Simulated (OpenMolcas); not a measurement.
# SiHF3 (SMILES F[SiH](F)F), step by step

Wanted: a single-point energy (HF/ANO-RCC-MB), then a single-point energy (CASSCF(2,2)/ANO-RCC-VDZP), then an energy scan (CASPT2(2,2)/ANO-RCC-VDZP), then the energy along one coordinate (SC-NEVPT2(2,2)/ANO-RCC-VDZP), then an energy scan (MC-PDFT[tPBE](2,2)/ANO-RCC-VDZP) of SiHF3. 

Program for the calculation: OpenMolcas 26.06.

### 1 Starting point

SiHF3 has 5 atoms, charge 0, and is taken as a singlet. As SMILES, `F[SiH](F)F`. The shape is that of a PBE0-D4/def2-TZVP optimisation.

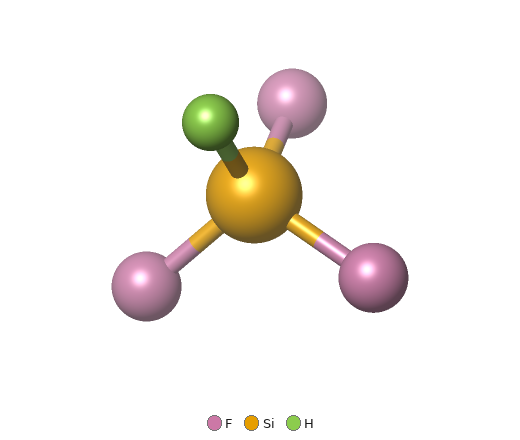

Viewed from a chosen angle; fluorine pink, silicon amber, hydrogen green.

### 2 The energy at HF/ANO-RCC-MB (DKH2) (run 1)

File input.xyz:

```xyz
5

F     -0.447100    -0.082200     1.491300
Si     0.040700     0.001700    -0.001800
F     -0.597100     1.281400    -0.657200
F     -0.495900    -1.263300    -0.767200
H      1.499400     0.062400    -0.065100
```

File step1.input:

```
* F3HSi Hartree-Fock

&GATEWAY
  COORD
  input.xyz
  BASIS
  ANO-RCC-MB
  GROUP
  NoSym

&SEWARD

&SCF
  PRORBITALS
  0

&LOCALISATION
  OCCUPIED
  FREEZE
  PIPEK-MEZEY

&LOCALISATION
  FILEORB
  $Project.LocOrb
  VIRTUAL
  PIPEK-MEZEY
```

Started as:

```sh
$ export MOLCAS_MEM=1860
$ pymolcas step1.input > step1.log
```

What it wrote, shortened:

```text
--- Start Module: gateway ---
[...]
--- Stop Module: gateway /rc=_RC_ALL_IS_WELL_ ---
[...]
      Basis functions           25
[...]
       Convergence after   8 Iterations
[...]
::    Total SCF energy                               -588.6343625216
[...]
      Total spin, S                                     0.0000000000
[...]
      Total electronic charge=   42.000000
      Total            charge=   -0.000000
[...]
      Dipole Moment (debye):
      Origin of the operator (angstrom)=   -0.3095   -0.0129    0.0134
                   X=  1.9069E+00               Y=  7.9418E-02               Z= -8.3184E-02           Total=  1.9103E+00
      Quadrupole Moment (debye*angstrom):
[...]
--- Start Module: localisation ---
[...]
--- Stop Module: localisation /rc=_RC_ALL_IS_WELL_ ---
--- Start Module: localisation ---
[...]
--- Stop Module: localisation /rc=_RC_ALL_IS_WELL_ ---
[...]
```

Wall time 1.9 s (1 thread of Intel Xeon 6975P-C (Granite Rapids), shared host); peak memory 0.38 GiB.

### 3 A single-point energy at CASSCF(2,2)/ANO-RCC-VDZP (DKH2) (run 2)

input.xyz is that of step 2.

File step2.inp:

```
&gateway
 coord
 input.xyz
 basis
 ANO-RCC-MB
 group
 NoSym

&seward

&rasscf
 fileorb
 $CurrDir/step1.LocOrb
 alter
 2
 1 17 21
 1 22 23
 spin
 1
 nactel
 2 0 0
 inactive
 20
 ras2
 2
 orblisting
 Nothing
>>> COPY $Project.RunFile RUNFIL1
>>> COPY $Project.RasOrb INPORB

&gateway
 coord
 input.xyz
 basis
 ANO-RCC-VDZP
 group
 NoSym

&seward
>>> COPY $Project.RunFile RUNFIL2

&expbas

&rasscf
 fileorb
 $Project.ExpOrb
 spin
 1
 nactel
 2 0 0
 inactive
 20
 ras2
 2
 orblisting
 Nothing
```

Started as:

```sh
$ export MOLCAS_MEM=1860
$ pymolcas step2.inp > step2.log
```

What it wrote, shortened:

```text
--- Start Module: gateway ---
[...]
      Basis functions           25
[...]
      Number of active orbitals                  2
[...]
      Spin quantum number                      0.0
[...]
      Active orbitals                            2
[...]
      Number of CSFs                             3
[...]
      Number of root(s) required                 1
[...]
      Convergence after  9 iterations
[...]
      printout of CI-coefficients larger than  0.05 for root  1
      energy=    -588.643755
      conf/sym  11     Coeff  Weight
             1  20   0.99705 0.99411
             3  02  -0.07677 0.00589
      Natural orbitals and occupation numbers for root  1
      sym 1:   1.988213   0.011787
      ************************************************************************************************************************
      *                                                    Final results                                                     *
[...]
::    RASSCF root number  1 Total energy:   -588.64375499
[...]
      Basis functions           65
[...]
      Convergence after 22 iterations
[...]
::    RASSCF root number  1 Total energy:   -589.02302052
[...]
      Total electronic charge=   42.000000
      Total            charge=   -0.000000
[...]
```

It took 8.7 s on 1 thread of Intel Xeon 6975P-C (Granite Rapids), shared host; peak memory 0.42 GiB.

### 4 The energy along one coordinate at CASPT2(2,2)/ANO-RCC-VDZP (DKH2, ipea shift 0.25 Eh, pt2 variant SS) (run 3)

File step3.inp:

```
>>> COPY $CurrDir/step2.RasOrb $Project.RasOrb
>>> ForEach K in (1, 2, 3, 4, 5, 6, 7, 8, 9)

&GATEWAY
  Coord=$CurrDir/point$K.xyz
  Basis=ANO-RCC-VDZP
  Group=NoSym

&SEWARD

&RASSCF
  FileOrb=$Project.RasOrb
  Spin=1
  Nactel=2 0 0
  Inactive=20
  Ras2=2
  OrbListing=Nothing

&CASPT2
  Imaginary=0.2
  Frozen=8
>>> EndDo
```

Started as:

```sh
$ export MOLCAS_MEM=1860
$ pymolcas step3.inp > step3.log
```

What it wrote:

```text
--- Start Module: gateway ---

                                              &GATEWAY

                       available to each process: 1.9 GB of memory, 1 thread

++    Symmetry information:
      ---------------------

                    Character Table for C1

                             E
                    a        1  x, y, xy, Rz, z, xz, Ry, yz, Rx, I
--

++    Basis set information:
      ----------------------

      Basis set label: F.ANO-RCC...3S2P1D.

      Electronic valence basis set:
      ------------------
      Associated Effective Charge   9.000000 au
      Associated Actual Charge      9.000000 au
      Nuclear Model: Point charge

      Shell  nPrim  nBasis  Cartesian Spherical Contaminant
         s      14       3        X
         p       9       2        X
         d       4       1                 X

      Basis set label: SI.ANO-RCC...4S3P1D.

      Electronic valence basis set:
      ------------------
      Associated Effective Charge  14.000000 au
      Associated Actual Charge     14.000000 au
      Nuclear Model: Point charge

      Shell  nPrim  nBasis  Cartesian Spherical Contaminant
         s      17       4        X
         p      12       3        X
         d       5       1                 X

      Basis set label: F.ANO-RCC...3S2P1D.

      Electronic valence basis set:
      ------------------
      Associated Effective Charge   9.000000 au
      Associated Actual Charge      9.000000 au
      Nuclear Model: Point charge

      Shell  nPrim  nBasis  Cartesian Spherical Contaminant
         s      14       3        X
         p       9       2        X
         d       4       1                 X

      Basis set label: H.ANO-RCC...2S1P.

      Electronic valence basis set:
      ------------------
      Associated Effective Charge   1.000000 au
      Associated Actual Charge      1.000000 au
      Nuclear Model: Point charge

      Shell  nPrim  nBasis  Cartesian Spherical Contaminant
         s       8       2        X
         p       4       1        X
--

++    Molecular structure info:
      -------------------------

                    ************************************************
                    **** Cartesian Coordinates / bohr, angstrom ****
                    ************************************************

     Center  Label                x              y              z                     x              y              z
        1      F1              -0.752890      -0.139511       2.536528             -0.398412      -0.073826       1.342273
        2      SI2              0.076912       0.003213      -0.003402              0.040700       0.001700      -0.001800
        3      F3              -1.128355       2.421495      -1.241928             -0.597100       1.281400      -0.657200
        4      F4              -0.937115      -2.387291      -1.449798             -0.495900      -1.263300      -0.767200
        5      H5               2.833455       0.117919      -0.123021              1.499400       0.062400      -0.065100

                    ***************************************
                    *    InterNuclear Distances / bohr    *
                    ***************************************

               1 F1            2 SI2           3 F3            4 F4            5 H5
    1 F1       0.000000
    2 SI2      2.675852        0.000000
    3 F3       4.580006        2.972324        0.000000
    4 F4       4.580093        2.972343        4.817074        0.000000
    5 H5       4.472286        2.761521        4.717453        4.717374        0.000000

                    *******************************************
                    *    InterNuclear Distances / angstrom    *
                    *******************************************

               1 F1            2 SI2           3 F3            4 F4            5 H5
    1 F1       0.000000
    2 SI2      1.416000        0.000000
    3 F3       2.423635        1.572886        0.000000
    4 F4       2.423681        1.572896        2.549086        0.000000
    5 H5       2.366632        1.461334        2.496368        2.496327        0.000000

                    **************************************
                    *    Valence Bond Angles / degree    *
                    **************************************
                          Atom centers                 Phi
                      1 F1       2 SI2      3 F3       108.25
                      1 F1       2 SI2      4 F4       108.25
                      1 F1       2 SI2      5 H5       110.66
                      3 F3       2 SI2      4 F4       108.25
                      3 F3       2 SI2      5 H5       110.67
                      4 F4       2 SI2      5 H5       110.66
--

            Nuclear Potential Energy            194.95338416 au

--- Stop Module: gateway /rc=_RC_ALL_IS_WELL_ ---

--- Start Module: seward ---

                                              &SEWARD

                       available to each process: 1.9 GB of memory, 1 thread

[... 130 lines left out ...]
      Convergence after 12 iterations
[... 12 lines left out ...]
      conf/sym  11     Coeff  Weight
[... 14 lines left out ...]
      RASSCF energy for state  1                   -588.99198689
[... 42 lines left out ...]
      Dipole Moment (debye):
[... 112 lines left out ...]
      Imaginary shift                            0.20
[... 51 lines left out ...]
      Total energy:            -589.6407067509
[... 277 lines left out ...]
                                         RASSCF iterations: Energy and convergence statistics
[... 21 lines left out ...]
      energy=    -589.023020
[... 11 lines left out ...]
++    Final optimization conditions:
[... 17 lines left out ...]
      Von Neumann Entropy (Root   1) =  0.05633
[... 99 lines left out ...]
 ###    WARNING: User changed nr of frozen orbitals.                         ###
[... 89 lines left out ...]
      Reference energy:        -589.0230204266
[... 209 lines left out ...]
      Nuclear repulsion energy =  182.84732976
[... 89 lines left out ...]
      printout of CI-coefficients larger than  0.05 for root  1
[... 9 lines left out ...]
      *                                                    Final results                                                     *
[... 19 lines left out ...]
::    RASSCF root number  1 Total energy:   -589.01426697
[... 88 lines left out ...]
      Spin density orbitals for root   1 are written to the SPDORB.1 file
[... 99 lines left out ...]
  FINAL CASPT2 RESULT:
[... 28 lines left out ...]
::    CASPT2 Root  1     Total energy:   -589.66681583
[... 272 lines left out ...]
      Note: transformation to natural orbitals
[... 8 lines left out ...]
      Natural orbitals and occupation numbers for root  1
[... 20 lines left out ...]
      Final state energy(ies):
[... 90 lines left out ...]
      Natural orbitals for root   1 are written to the RASORB.1 file
[... 72 lines left out ...]
 Compute H0 matrices for state    1
[... 34 lines left out ...]
      Reference weight:           0.85724
[... 289 lines left out ...]
      Convergence after 18 iterations
[... 12 lines left out ...]
      conf/sym  11     Coeff  Weight
[... 14 lines left out ...]
      RASSCF energy for state  1                   -588.91785535
[... 42 lines left out ...]
      Dipole Moment (debye):
[... 112 lines left out ...]
      Imaginary shift                            0.20
[... 50 lines left out ...]
      Total energy:            -589.5662846483
[... 281 lines left out ...]
                                         RASSCF iterations: Energy and convergence statistics
[... 21 lines left out ...]
      energy=    -588.863983
[... 11 lines left out ...]
++    Final optimization conditions:
[... 17 lines left out ...]
      Von Neumann Entropy (Root   1) =  0.49842
[... 99 lines left out ...]
 ###    WARNING: User changed nr of frozen orbitals.                         ###
[... 87 lines left out ...]
      Reference energy:        -588.8639832978
[... 214 lines left out ...]
      Nuclear repulsion energy =  154.69000537
[... 89 lines left out ...]
      printout of CI-coefficients larger than  0.05 for root  1
[... 9 lines left out ...]
      *                                                    Final results                                                     *
[... 19 lines left out ...]
::    RASSCF root number  1 Total energy:   -588.83200864
[... 86 lines left out ...]
      Spin density orbitals for root   1 are written to the SPDORB.1 file
[... 96 lines left out ...]
  FINAL CASPT2 RESULT:
[... 30 lines left out ...]
::    CASPT2 Root  1     Total energy:   -589.45290819
[... 272 lines left out ...]
      Note: transformation to natural orbitals
[... 8 lines left out ...]
      Natural orbitals and occupation numbers for root  1
[... 20 lines left out ...]
      Final state energy(ies):
[... 88 lines left out ...]
      Natural orbitals for root   1 are written to the RASORB.1 file
[... 72 lines left out ...]
 Compute H0 matrices for state    1
[... 32 lines left out ...]
      Reference weight:           0.86468
[... 287 lines left out ...]
      Convergence after 26 iterations
[... 12 lines left out ...]
      conf/sym  11     Coeff  Weight
[... 14 lines left out ...]
      RASSCF energy for state  1                   -588.81842665
[... 42 lines left out ...]
      Dipole Moment (debye):
[... 31 lines left out ...]
++    Natural Bond Order analysis
      ---------------------------
      Based on LoProp computed density
      -------------------------------------------------------------------------------------
      Atom A       Atom B       Bond Order
      -------------------------------------------------------------------------------------
      NBO located      1.000 non-bonded electrons on atom F1
      NBO located      1.000 non-bonded electrons on atom F1
      NBO located      1.001 non-bonded electrons on atom F1
      NBO located      0.992 non-bonded electrons on atom SI2
      NBO located      1.000 non-bonded electrons on atom SI2
      NBO located      1.000 non-bonded electrons on atom SI2
      NBO located      0.999 non-bonded electrons on atom SI2
      NBO located      0.997 non-bonded electrons on atom SI2
      NBO located      1.000 non-bonded electrons on atom F3
      NBO located      1.013 non-bonded electrons on atom F3
      NBO located      1.000 non-bonded electrons on atom F4
      NBO located      1.009 non-bonded electrons on atom F4
      The remaining    9.758 electrons are to be considered as diffuse
--

--

      Average orbitals are written to the RASORB file
      Natural orbitals for root   1 are written to the RASORB.1 file
      Spin density orbitals for root   1 are written to the SPDORB.1 file

--- Stop Module: rasscf /rc=_RC_ALL_IS_WELL_ ---
--- Module rasscf spent 2 seconds ---

--- Start Module: caspt2 ---

                                              &CASPT2

                       available to each process: 1.9 GB of memory, 1 thread

 ###############################################################################
 ###    WARNING: User changed nr of frozen orbitals.                         ###
 ###############################################################################

++    Wave function specifications:
      -----------------------------

      Number of closed shell electrons          24
      Number of electrons in active shells       2
      Max number of holes in RAS1 space          0
      Max number of electrons in RAS3 space      0
      Number of inactive orbitals               12
      Number of active orbitals                  2
      Number of secondary orbitals              43
      Spin quantum number                      0.0
      State symmetry                             1
      Number of CSFs                             3
      Number of CASSCF root(s) available         1
      CASPT2 state passed to geometry opt.       1
      A file JOBMIX will be created
      This is a CASSCF or RASSCF reference function
--

++    Orbital specifications:
      -----------------------

      Symmetry species                           1
                                                 a
      Frozen orbitals                            8
      Inactive orbitals                         12
      Active orbitals                            2
      Secondary orbitals                        43
      Deleted orbitals                           0
      Number of basis functions                 65
--

++    CASPT2 specifications:
      ----------------------

      Type of calculation                        SS-CASPT2
      Fock operator                              state-specific
      IPEA shift                                 0.25
      Real shift                                 0.00
      Imaginary shift                            0.20
      The input orbitals will be transformed to quasi-canonical
--

--------------------------------------------------------------------------------
 Estimated memory requirements:
  POLY3 :                   250070
  RHS:                      330286
  SIGMA :                   397576
  PRPCTL:                        0
 Available workspace:    232488312

++ CASPT2 computation for group   1

********************************************************************************
 Multi-State initialization phase begins for group   1
--------------------------------------------------------------------------------
********************************************************************************
 Compute H0 matrices for state    1
--------------------------------------------------------------------------------
--------------------------------------------------------------------------------
 H0 matrices have been computed.

********************************************************************************
  CASPT2 EQUATION SOLUTION
--------------------------------------------------------------------------------

  Total nr of CASPT2 parameters:
   Before reduction:      198755
   After  reduction:      193344

 Variance of |WF0>:       2.8922871648

 The contributions to the second order correlation energy in atomic units.
-----------------------------------------------------------------------------------------------------------------------------
  IT.      VJTU        VJTI        ATVX        AIVX        VJAI        BVAT        BJAT        BJAI        TOTAL       RNORM
-----------------------------------------------------------------------------------------------------------------------------
   1    -0.000000   -0.000005    0.000000   -0.010661   -0.023218   -0.000011   -0.051537   -0.521258   -0.606690    0.001109
   2    -0.000000   -0.000005    0.000000   -0.010687   -0.023226   -0.000011   -0.051593   -0.521265   -0.606787    0.000100
   3    -0.000000   -0.000005    0.000000   -0.010688   -0.023226   -0.000011   -0.051594   -0.521265   -0.606788    0.000014
   4    -0.000000   -0.000005    0.000000   -0.010688   -0.023226   -0.000011   -0.051593   -0.521264   -0.606787    0.000001
-----------------------------------------------------------------------------------------------------------------------------

  FINAL CASPT2 RESULT:

      Reference energy:        -588.8184266458
      E2 (Non-variational):      -0.6067873897
      Shift correction:          -0.0019485630
      E2 (Variational):          -0.6087359527
      Total energy:            -589.4271625985
      Residual norm:              0.0000001624
      Reference weight:           0.86547

      Contributions to the CASPT2 correlation energy
      Active & Virtual Only:         -0.0000106789
      One Inactive Excited:          -0.0622810616
      Two Inactive Excited:          -0.5444956493

++ Denominators, etc.
--------------------------------------------------------------------------------------------------------------
 Report on small energy denominators, large coefficients, and large energy contributions.
CASE  SYMM ACTIVE-MIX  NON-ACTIVE INDICES          DENOMINATOR     RHS VALUE       COEFFICIENT     CONTRIBUTION
AIVX     1  Mu1.0003  In1.011 Se1.051               4.50952400     -0.18427698      0.04061639     -0.00748467
VJAIP    1  Mu1.0001  Se1.053 In1.015 In1.011       4.81697353     -0.13150737      0.02713771     -0.00356881
VJAIP    1  Mu1.0001  Se1.052 In1.016 In1.011       4.81606887      0.13378446     -0.02761290     -0.00369418
[... 11 lines of this table left out ...]
BJAIM    1  Se1.054 In1.015 Se1.054 In1.016         6.96586807     -0.25390353      0.03641965     -0.00924708
--

   (Skipping property calculation,
    use PROP keyword to activate)
--

  Total CASPT2 energies:
::    CASPT2 Root  1     Total energy:   -589.42716260

  A NEW JOBIPH FILE NAMED 'JOBMIX' IS PREPARED.
********************************************************************************
--- Stop Module: caspt2 /rc=_RC_ALL_IS_WELL_ ---

>>> END FOREACH

.##################.
.# Happy landing! #.
.##################.

    Timing: Wall=59.79 User=50.02 System=9.34
```

Wall time 60 s (1 thread of Intel Xeon 6975P-C (Granite Rapids), shared host); peak memory 0.42 GiB.

The scan, from its lowest point:

```
Si2–F1 (Å)  energy (kJ/mol)
     1.416             88.3
     1.573              0.0
     1.730             19.7
     1.966            123.0
     2.281            283.7
     2.674            453.4
     3.146            581.3
     3.775            636.7
     4.719            648.9
```

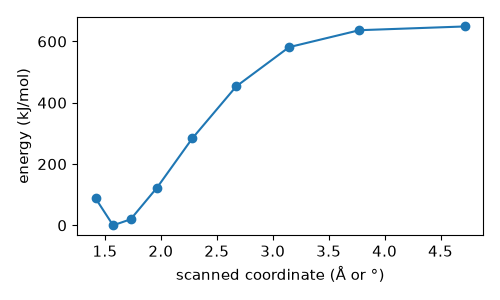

Energy along the scan.

(Continued in part 2 of 3.)
